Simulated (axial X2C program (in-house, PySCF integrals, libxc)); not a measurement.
Run report: ThBr, relativistic diatomic calculation

ThBr, single determinant with Ω = 3/2. Computed at this level: PBE0, two-component X2C with atomic mean-field Coulomb and Gaunt terms, Th dyall-cv3z, Br dyall-cv3z (cores contracted) (axial X2C program (in-house, PySCF integrals, libxc)).

Summary:

```
                 quantity                                                                  value
                  outcome                                                              converged
           bond length rₑ                                                                2.652 Å
                       ωₑ                                                             229.8 cm⁻¹
    energy at the minimum                                                   −29084.72805 hartree
depth below the fragments                                                                4.56 eV
                 hardware  2 threads of Arm Neoverse V1, 24 GiB of memory available, shared host
                wall time                                                   42 s (CPU time 83 s)
```

Input file:
```
{"zs": [90, 35], "q": 0, "bas": ["dyall-cv3z", "dyall-cv3z"], "levels": ["PBE0", "HF", "M06", "PBEsol", "BHandHLYP"], "cc": true, "r0": 2.89, "thr": -2.0, "nmax": 140}
```

The line is the task of a batch: nuclear charges, charge, bases, the levels to run, a first guess of the distance and further settings. This report covers PBE0 with spin-orbit coupling. The log is that of the reference distance 2.662 Å, started from orbitals converged before.

The run was one of a batch that the task file lists, launched with:
```bash
python <driver script> task.json out
```

Log:
```
two-component X2C + atomic mean field  PBE0
basis functions 329  fitting functions 1517  grid points 5802
iter        total energy     max residual
   1     -29084.728029420     1.23e-05
   2     -29084.728029448     1.21e-05
   3     -29084.728029459     1.01e-05
   4     -29084.728029489     7.78e-06
   5     -29084.728029522     6.41e-06
   6     -29084.728029542     4.53e-06
   7     -29084.728029555     2.45e-06
   8     -29084.728029559     1.44e-06
   9     -29084.728029561     4.96e-07
converged
one-electron -40795.67849610  Coulomb 11672.95508128  exact exchange -137.54949611  xc functional -421.43518933  nuclear repulsion 626.18640661  atomic mean-field constant -29.20633591
```

The points of the curve:

| R (Å) | E (hartree) | dipole (D; origin at the first atom, positive when the second is positive) | highest filled (eV) | lowest empty (eV) |
| --- | --- | --- | --- | --- |
| 2.316 | −29084.690947 | −0.83 | −4.11 | −1.89 |
| 2.422 | −29084.713131 | −1.10 | −4.27 | −2.03 |
| 2.502 | −29084.722365 | −1.35 | −4.35 | −2.13 |
| 2.582 | −29084.726940 | −1.63 | −4.42 | −2.23 |
| 2.662 | −29084.728030 | −1.94 | −4.48 | −2.33 |
| 2.755 | −29084.726069 | −2.32 | −4.57 | −2.44 |
| 2.848 | −29084.721663 | −2.73 | −4.65 | −2.55 |
| 2.968 | −29084.713673 | −3.25 | −4.76 | −2.69 |
| 3.115 | −29084.702059 | −3.90 | −4.90 | −2.85 |
| 3.328 | −29084.684257 | −5.28 | −5.08 | −3.06 |
| 3.620 | −29084.660796 | −7.27 | −5.34 | −3.32 |
| 3.993 | −29084.634964 | −9.65 | −5.60 | −3.62 |

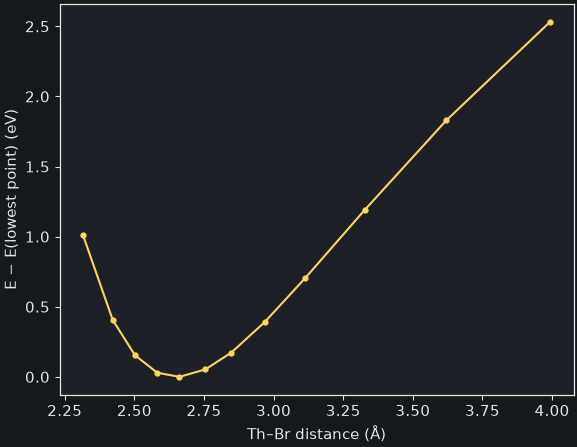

**Figure 1.** Energy at 12 bond lengths, for one set of occupations held fixed; the line joins the points. A polynomial of degree 6 through 9 points gives rₑ = 2.652 Å, ωₑ = 229.8 cm⁻¹, ωₑxₑ = 0.42 cm⁻¹ and Bₑ = 0.04071 cm⁻¹. The minimum lies 4.56 eV below Th + Br, each computed as one determinant at the same level.

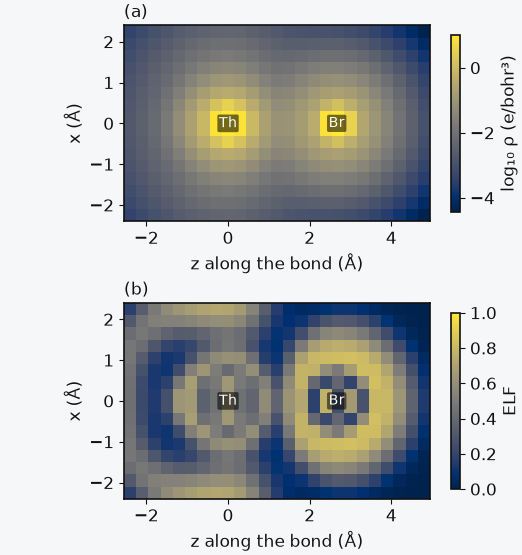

**Figure 2.** (a) electron density on a logarithmic scale; (b) electron localisation function, in a plane that holds the axis, at 2.66 Å, on points 0.3 Å apart (one half computed, the other mirrored); the structure near the nuclei is finer than these points.

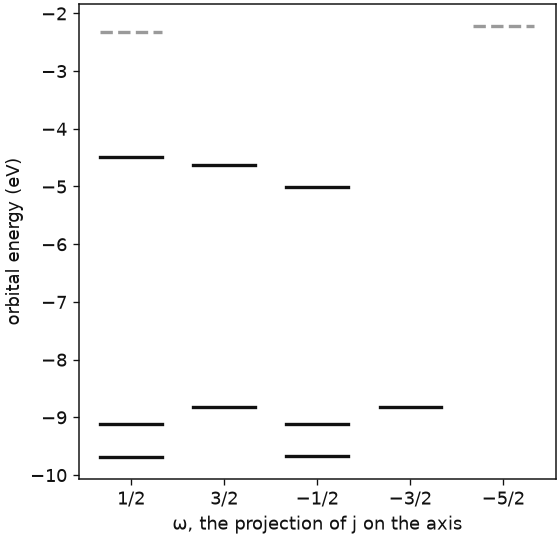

**Figure 3.** Orbital energies near the frontier at 2.66 Å, filled (solid) and empty (dashed). The highest filled spinor (1/2; 79 % Th s, 7 % Th d) lies at −4.48 eV, the lowest empty one (1/2; 72 % Th d, 17 % Th p) at −2.33 eV.
